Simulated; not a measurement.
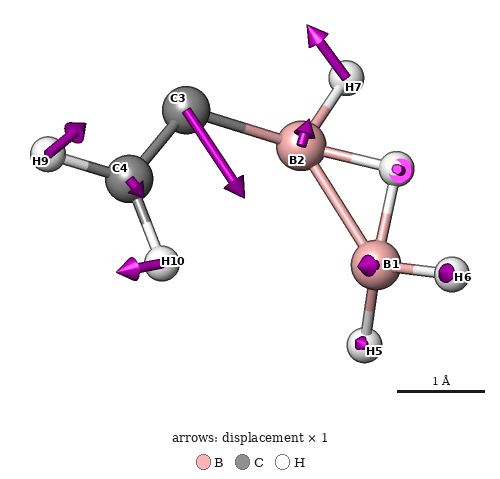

This is a relaxation of C2H6B2. The starting structure is drawn; purple arrows show the displacements, at their true length. The two geometries are superimposed by the best rigid fit.

Style: ball-and-stick. Shown at a tilt.



Method: RKS PBE-D4/def2-SVP. Settings: force threshold 0.03 eV/Å; at most 250 steps.

Q: Atoms of which element are displaced furthest, and by how much?

A: Carbon: up to 1.25 Å, against 0.80 Å for hydrogen.

Q: What happened in the run?

A: A C atom moves most after the best rigid fit: 1.25 Å. Largest moves by element: C 1.25 Å, H 0.80 Å, B 0.35 Å. Near-neighbour distances that change, for instance: B–C 2.887 → 1.564 Å, B–H 1.141 → 1.483 Å, B–B 1.642 → 1.881 Å, B–H 1.150 → 1.304 Å. New bonds form, among them: B–C (2.89 → 1.56 Å). Bond angles that change, for instance: B–B–C 129.9° → 53.7°, B–B–H 112.4° → 162.4°, H–B–H 141.0° → 96.2°. Among other motions, torsion angles change about C–C by about 180°. After 23 accepted moves (27 points after the start) the energy has fallen by 112.6 kcal/mol. The largest force component goes from 3.9 to 0.0095 eV/Å. The line search rejected the trial steps at points 8, 13, 22, 24 of the run, counted from 0. Cost: 28 s on 2 threads of Intel Xeon 6975P-C, on a shared host.
